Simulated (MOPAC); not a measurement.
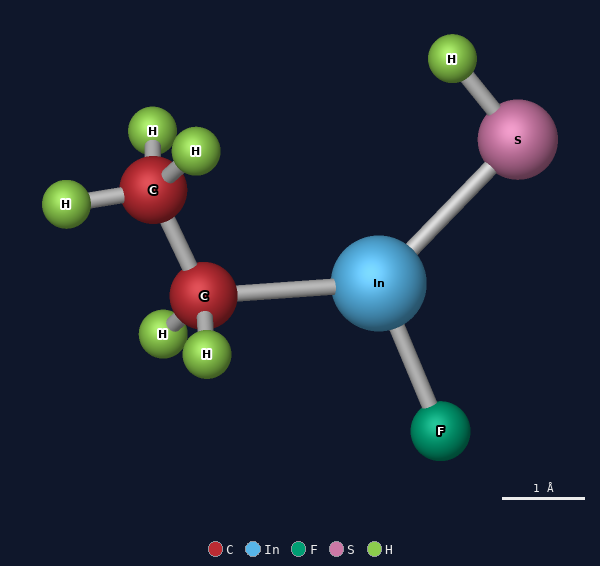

*The input geometry (ball-and-stick view, seen at a tilt). Sticks mark near contacts.*

Bond lengths as drawn: C–C 1.49 Å, C–H 1.11 to 1.12 Å, C–In 2.25 Å, F–In 2.01 Å, H–S 1.33 Å and In–S 2.48 Å.

## Frequency calculation, with input and output: C2H6FInS (part 1 of 3)

- system: C2H6FInS, SMILES C[CH2][In]([F])[SH]
- method: AM1, closed shell (MOPAC 23.2.5)

The geometry was optimised with AM1.

### Output
```
MOPAC v23.2.5
AM1 CALCULATION RESULTS

 *  AM1        - The AM1 Hamiltonian to be used
 *  SINGLET    - SPIN STATE DEFINED AS A SINGLET
 *  FORCE      - FORCE CALCULATION SPECIFIED
 *  THREADS=1  - MULTI-THREADING NOT USED
 *  AUX        - OUTPUT AUXILIARY INFORMATION
 *  THERMO     - THERMODYNAMIC QUANTITIES TO BE CALCULATED
AM1 SINGLET FORCE THERMO(200,600,200) THREADS=1 AUX(PRECISION=6)
 C2H6FInS, AM1

   ATOM   CHEMICAL          X               Y               Z
  NUMBER   SYMBOL      (ANGSTROMS)     (ANGSTROMS)     (ANGSTROMS)

     1       C         -0.84532600  *  -1.21997100  *   0.55998400  *
     2       C         -0.67765000  *  -0.50987300  *  -0.73653400  *
     3      In          0.81098200  *   1.17612700  *  -0.67999400  *
     4       F          1.01008300  *   2.03021000  *  -2.49150800  *
     5       S          2.27973300  *   2.28844200  *   0.97841300  *
     6       H         -1.60139000  *  -2.04002900  *   0.43438100  *
     7       H         -1.21696000  *  -0.53915300  *   1.36501800  *
     8       H          0.10799300  *  -1.69042300  *   0.90580800  *
     9       H         -0.27959000  *  -1.17009100  *  -1.53881800  *
    10       H         -1.61229900  *  -0.01077200  *  -1.07609100  *
    11       H          1.90800700  *   1.51321000  *   1.98772800  *

          CARTESIAN COORDINATES

    NO.       ATOM           X           Y           Z

     1         C         -0.8453     -1.2200      0.5600
     2         C         -0.6777     -0.5099     -0.7365
     3        In          0.8110      1.1761     -0.6800
     4         F          1.0101      2.0302     -2.4915
     5         S          2.2797      2.2884      0.9784
     6         H         -1.6014     -2.0400      0.4344
     7         H         -1.2170     -0.5392      1.3650
     8         H          0.1080     -1.6904      0.9058
     9         H         -0.2796     -1.1701     -1.5388
    10         H         -1.6123     -0.0108     -1.0761
    11         H          1.9080      1.5132      1.9877

           Empirical Formula: C2 H6 In F S  =    11 atoms

      MOLECULAR POINT GROUP   :   Cs

 SINGLET STATE CALCULATION

      RHF CALCULATION, NO. OF DOUBLY OCCUPIED LEVELS = 15

          HEAT OF FORMATION =     -22.754563 KCALS/MOLE

          CARTESIAN COORDINATE DERIVATIVES

   NUMBER  ATOM         X            Y            Z

     1       C     -0.003354    -0.002256     0.002204
     2       C      0.003687    -0.000858    -0.003454
     3      In     -0.000558    -0.001120    -0.000906
     4       F     -0.000080     0.000475     0.003602
     5       S      0.000557     0.001044    -0.002216
     6       H      0.001080     0.000486     0.000701
     7       H      0.000209     0.001293     0.001160
     8       H     -0.000206     0.001546     0.000350
     9       H      0.000028    -0.001044     0.000812
    10       H     -0.001135     0.001772    -0.002650
    11       H     -0.000228    -0.001338     0.000397

 DIPOLE           X         Y         Z       TOTAL
 POINT-CHG.    -5.020    -1.805    -0.121     5.336
 HYBRID         0.964    -0.496     0.034     1.085
 SUM           -4.056    -2.301    -0.086     4.664

          GRADIENT NORM =   0.00960

          MOLECULAR WEIGHT =  195.95

          ROTATIONAL CONSTANTS IN CM(-1)

          A =    0.09013737   B =    0.05158342   C =    0.03324182

           PRINCIPAL MOMENTS OF INERTIA IN UNITS OF 10**(-40)*GRAM-CM**2

          A =      310.5566   B =      542.6695   C =      842.0945

          ORIENTATION OF MOLECULE IN FORCE CALCULATION

    NO.       ATOM         X         Y         Z

     1          C      -2.2199   -2.1290    0.0037
     2          C      -0.7321   -2.1290    0.0037
     3         In       0.1911   -0.0773    0.0037
     4          F       2.1999   -0.1848    0.0657
     5          S      -0.5577    2.2851   -0.0527
     6          H      -2.5870   -3.1897    0.0052
     7          H      -2.6384   -1.6287   -0.9042
     8          H      -2.6383   -1.6261    0.9101
     9          H      -0.3032   -2.5978    0.9170
    10          H      -0.3033   -2.5993   -0.9090
    11          H      -1.8492    1.9873   -0.0873

    FIRST DERIVATIVES WILL BE USED IN THE CALCULATION OF SECOND DERIVATIVES

          ESTIMATED TIME TO COMPLETE CALCULATION =        0.52 SECONDS

    FOR POINT-GROUP Cs   THERE ARE   2 UNIQUE SYMMETRY FUNCTIONS.

 STEP:   1 TIME =     0.00 SECS, INTEGRAL =      0.00 TIME LEFT: 172799.99
 STEP:   2 TIME =     0.00 SECS, INTEGRAL =      0.00 TIME LEFT: 172799.99
 STEP:   3 TIME =     0.01 SECS, INTEGRAL =      0.01 TIME LEFT: 172799.98
 STEP:   4 TIME =     0.00 SECS, INTEGRAL =      0.01 TIME LEFT: 172799.98
 STEP:   5 TIME =     0.01 SECS, INTEGRAL =      0.02 TIME LEFT: 172799.98
 STEP:   6 TIME =     0.01 SECS, INTEGRAL =      0.02 TIME LEFT: 172799.97
 STEP:   7 TIME =     0.01 SECS, INTEGRAL =      0.03 TIME LEFT: 172799.96
 STEP:   8 TIME =     0.01 SECS, INTEGRAL =      0.04 TIME LEFT: 172799.95
 STEP:   9 TIME =     0.00 SECS, INTEGRAL =      0.04 TIME LEFT: 172799.95
 STEP:  10 TIME =     0.01 SECS, INTEGRAL =      0.05 TIME LEFT: 172799.95
 STEP:  11 TIME =     0.01 SECS, INTEGRAL =      0.05 TIME LEFT: 172799.94
 STEP:  12 TIME =     0.01 SECS, INTEGRAL =      0.06 TIME LEFT: 172799.93
 STEP:  13 TIME =     0.01 SECS, INTEGRAL =      0.07 TIME LEFT: 172799.92
 STEP:  14 TIME =     0.01 SECS, INTEGRAL =      0.08 TIME LEFT: 172799.91
 STEP:  15 TIME =     0.01 SECS, INTEGRAL =      0.09 TIME LEFT: 172799.91
 STEP:  16 TIME =     0.01 SECS, INTEGRAL =      0.09 TIME LEFT: 172799.90
 STEP:  17 TIME =     0.01 SECS, INTEGRAL =      0.10 TIME LEFT: 172799.89
 STEP:  18 TIME =     0.01 SECS, INTEGRAL =      0.11 TIME LEFT: 172799.88
 STEP:  19 TIME =     0.01 SECS, INTEGRAL =      0.12 TIME LEFT: 172799.88
 STEP:  20 TIME =     0.01 SECS, INTEGRAL =      0.12 TIME LEFT: 172799.87
 STEP:  21 TIME =     0.01 SECS, INTEGRAL =      0.13 TIME LEFT: 172799.86
 STEP:  22                       INTEGRAL =      0.13 TIME LEFT: 172799.86
 STEP:  23                       INTEGRAL =      0.13 TIME LEFT: 172799.86
 STEP:  24                       INTEGRAL =      0.13 TIME LEFT: 172799.86
 STEP:  25 TIME =     0.01 SECS, INTEGRAL =      0.14 TIME LEFT: 172799.85
 STEP:  26 TIME =     0.01 SECS, INTEGRAL =      0.15 TIME LEFT: 172799.84
 STEP:  27 TIME =     0.01 SECS, INTEGRAL =      0.16 TIME LEFT: 172799.84
 STEP:  28                       INTEGRAL =      0.16 TIME LEFT: 172799.84
 STEP:  29                       INTEGRAL =      0.16 TIME LEFT: 172799.84
 STEP:  30                       INTEGRAL =      0.16 TIME LEFT: 172799.84
 STEP:  31 TIME =     0.01 SECS, INTEGRAL =      0.16 TIME LEFT: 172799.83
 STEP:  32 TIME =     0.01 SECS, INTEGRAL =      0.17 TIME LEFT: 172799.82
 STEP:  33 TIME =     0.01 SECS, INTEGRAL =      0.18 TIME LEFT: 172799.81

(To convert to Hartree/Bohr^2, multiply by (10^(-21) x N x a0^2)/(4.184 x 627.51) =  0.0642)

           FORCE MATRIX IN MILLIDYNES/ANGSTROM

                  C  1       C  2      In  3       F  4       S  5       H  6
 ------------------------------------------------------------------------------
     C    1  14.282026
     C    2   4.985128  12.381398
    In    3   0.277450   1.168642   4.536730
     F    4   0.032592   0.095552   2.498730   2.560047
     S    5   0.012099   0.098965   1.558486   0.109444   3.093714
     H    6   4.402914   0.651871   0.030522   0.008530   0.006429   5.292543
     H    7   4.537451   0.645778   0.029303   0.001767   0.001983   0.557053
     H    8   4.537490   0.645258   0.029306   0.001781   0.002016   0.557183
     H    9   0.634367   4.667977   0.273929   0.017660   0.030185   0.010087
     H   10   0.634912   4.667015   0.273577   0.018026   0.029839   0.009865
     H   11   0.002486   0.021952   0.184445   0.032959   2.368153   0.001463

                  H  7       H  8       H  9       H 10       H 11
 ------------------------------------------------------------------
     H    7   5.401947
     H    8   0.553301   5.401947
     H    9   0.060256   0.008676   5.350934
     H   10   0.008790   0.060315   0.544937   5.350934
     H   11   0.001151   0.001174   0.006054   0.006059   2.385982

          HEAT OF FORMATION =     -22.754563 KCALS/MOLE

          ZERO POINT ENERGY      46.431 KCAL/MOL

         NOTE: SYSTEM IS NOT A GROUND STATE, THEREFORE ZERO POINT
         ENERGY IS NOT MEANINGFULL. ZERO POINT ENERGY PRINTED
         DOES NOT INCLUDE THE  1 IMAGINARY FREQUENCIES

           NORMAL COORDINATE ANALYSIS (Total motion = 1 Angstrom)

   Root No.       1         2         3         4         5         6         7         8

                 1 A"      1 A'      2 A'      2 A"      3 A'      3 A"      4 A"      4 A'

                 -12.6     107.9     127.4     129.9     228.3     228.8     303.4     320.7

           1   -0.0019    0.0290   -0.0481    0.0011    0.0929    0.0002    0.0003    0.0006
           2    0.0014   -0.1042    0.0944   -0.0017    0.1012    0.0003   -0.0003    0.0070
           3    0.0802    0.0025   -0.0035   -0.0116    0.0001    0.0004   -0.0151   -0.0003
           4    0.0013    0.0286   -0.0472   -0.0020    0.0912    0.0005    0.0000    0.0001
           5   -0.0010   -0.0329   -0.0119    0.0023   -0.0211   -0.0003   -0.0001   -0.0866
           6   -0.0560    0.0013    0.0020    0.1212    0.0022   -0.0111   -0.0035    0.0012
           7    0.0005   -0.0315    0.0061    0.0007   -0.0213    0.0000   -0.0000    0.0168
           8   -0.0004   -0.0041   -0.0321   -0.0001   -0.0069   -0.0001    0.0000   -0.0513
           9   -0.0215   -0.0006   -0.0003   -0.0350   -0.0004   -0.0024    0.0013    0.0013
          10   -0.0019   -0.0266    0.0182   -0.0014   -0.0259   -0.0007    0.0002    0.0205
          11    0.0014    0.0647    0.1801   -0.0020   -0.0190    0.0004   -0.0002   -0.0052
          12    0.0829   -0.0018   -0.0015    0.0462   -0.0003    0.0256   -0.0089    0.0005
          13   -0.0003    0.0988    0.0121   -0.0012    0.0099    0.0007   -0.0001   -0.0691
          14    0.0003    0.0354   -0.0313    0.0013   -0.0052   -0.0005    0.0002    0.2119
          15    0.0158    0.0015    0.0028    0.0470    0.0006   -0.0280    0.0064   -0.0051
          16   -0.0035    0.0831   -0.1259    0.0032   -0.0074    0.0001   -0.0070   -0.0734
          17    0.0027   -0.1229    0.1211   -0.0028    0.1367    0.0002    0.0053    0.0327
          18    0.1540    0.0041   -0.0069   -0.0502   -0.0027   -0.0057    0.2977   -0.0036
          19   -0.0858   -0.0009   -0.0046    0.0775    0.1396   -0.0061    0.0044    0.0356
          20   -0.0339   -0.1200    0.1195    0.0045    0.1374    0.0079   -0.2542    0.0366
          21    0.0987    0.0058   -0.0078   -0.0420   -0.0031    0.0072   -0.1516   -0.0005
          22    0.0811   -0.0008   -0.0090   -0.0752    0.1395    0.0065    0.0027    0.0356
          23    0.0373   -0.1201    0.1191   -0.0098    0.1377   -0.0069    0.2487    0.0349
          24    0.1013   -0.0016    0.0000   -0.0454    0.0040    0.0077   -0.1606    0.0014
          25    0.0829    0.0493   -0.0801   -0.0822    0.0650    0.0081   -0.0103   -0.0200
          26   -0.0186   -0.0095   -0.0369    0.0861   -0.0385   -0.0166    0.0207   -0.0911
          27   -0.1006    0.0027    0.0042    0.1985    0.0025   -0.0229    0.0122    0.0051
          28   -0.0781    0.0494   -0.0759    0.0754    0.0650   -0.0067    0.0095   -0.0199
          29    0.0150   -0.0095   -0.0411   -0.0778   -0.0384    0.0156   -0.0203   -0.0909
          30   -0.1049   -0.0001    0.0035    0.2050    0.0012   -0.0238    0.0134   -0.0036
          31    0.0013    0.0776    0.0071   -0.0012    0.0036   -0.0194   -0.0005   -0.0663
          32   -0.0009    0.1311   -0.0053    0.0010    0.0230    0.0150    0.0005    0.2308
          33   -0.0561   -0.0006    0.0021    0.0482   -0.0016    0.8432    0.0227   -0.0054

   Root No.       9        10        11        12        13        14        15        16

                 5 A'      6 A'      7 A'      5 A"      6 A"      8 A'      9 A'      7 A"

                 458.5     516.6     667.2     689.3     929.7     999.0    1160.2    1195.7

           1    0.0230    0.0152   -0.0029   -0.0000   -0.0005    0.0107    0.0053   -0.0013
           2    0.0103    0.0125   -0.0019    0.0000    0.0004    0.0408   -0.0417    0.0010
           3    0.0007   -0.0010    0.0000   -0.0017    0.0191   -0.0006    0.0007    0.0585
           4    0.0202    0.0122   -0.0007    0.0012   -0.0002    0.0059    0.0220    0.0013
           5    0.1815    0.0682    0.0000   -0.0010    0.0002   -0.0071    0.0610   -0.0010
           6   -0.0024   -0.0010    0.0001   -0.0565    0.0087    0.0002   -0.0006   -0.0544
           7   -0.0004   -0.0802    0.0059   -0.0001   -0.0000   -0.0002   -0.0004    0.0000
           8   -0.0266   -0.0058    0.0033    0.0001    0.0000    0.0011    0.0004    0.0000
           9    0.0005   -0.0016    0.0001    0.0035    0.0003   -0.0000    0.0000   -0.0001
          10   -0.0252    0.4684   -0.0029    0.0001   -0.0000    0.0001    0.0007    0.0000
          11    0.0076   -0.0265   -0.0051   -0.0001   -0.0000   -0.0005   -0.0001    0.0001
          12   -0.0007    0.0127    0.0000   -0.0038   -0.0002    0.0000    0.0002   -0.0001
          13   -0.0055   -0.0034   -0.0107    0.0001    0.0000    0.0001    0.0003   -0.0001
          14    0.0117   -0.0002   -0.0348    0.0000    0.0000    0.0004    0.0009   -0.0000
          15   -0.0006   -0.0008    0.0003   -0.0003    0.0003    0.0001   -0.0001    0.0003
          16    0.1806    0.0724   -0.0025   -0.0001    0.0017    0.2806   -0.1663    0.0007
          17   -0.0454   -0.0081   -0.0019    0.0001   -0.0013   -0.0690    0.0312   -0.0006
          18    0.0055    0.0010    0.0001   -0.0003   -0.0703    0.0076   -0.0045   -0.0288
          19   -0.0504   -0.0108   -0.0032   -0.0713    0.1874   -0.1119    0.0874    0.2167
          20   -0.0507   -0.0105   -0.0021    0.0168   -0.0034   -0.0802    0.0398    0.0079
          21    0.0012   -0.0018    0.0003    0.0417   -0.0789   -0.0023    0.0022   -0.0481
          22   -0.0503   -0.0121   -0.0032    0.0691   -0.1837   -0.1119    0.0873   -0.2142
          23   -0.0504   -0.0098   -0.0020   -0.0152    0.0005   -0.0803    0.0398   -0.0099
          24   -0.0013   -0.0016   -0.0003    0.0455   -0.0875   -0.0002    0.0001   -0.0578
          25    0.0521    0.0328   -0.0090   -0.0029    0.2243   -0.1185   -0.1575   -0.2016
          26    0.1764    0.0753   -0.0110    0.3527    0.0810   -0.1467   -0.2047   -0.0179
          27   -0.0098   -0.0028   -0.0015    0.1310   -0.0625   -0.0081   -0.0389    0.0406
          28    0.0518    0.0337   -0.0091   -0.0036   -0.2213   -0.1187   -0.1592    0.1997
          29    0.1765    0.0755   -0.0109   -0.3478   -0.0834   -0.1463   -0.2033    0.0194
          30    0.0067    0.0019    0.0016    0.1434   -0.0699    0.0077    0.0390    0.0492
          31   -0.0084   -0.0223   -0.2098   -0.0003   -0.0000    0.0012    0.0014   -0.0001
          32    0.0278    0.0862    0.8825    0.0004    0.0000   -0.0046   -0.0070   -0.0000
          33   -0.0009   -0.0035   -0.0206    0.0130    0.0011    0.0002   -0.0000    0.0006

   Root No.      17        18        19        20        21        22        23        24

                10 A'      8 A"     11 A'     12 A'     13 A'     14 A'     15 A'      9 A"

                1280.1    1389.0    1407.2    1415.1    1445.4    2029.4    3030.6    3058.3
```

Time and hardware: the MOPAC run behind this (11 atoms in its input) took 0.26 s of wall time on one thread of Arm Neoverse N1. The command was `mopac c2h6fins.mop`. The host was shared with other jobs, which can slow a run.
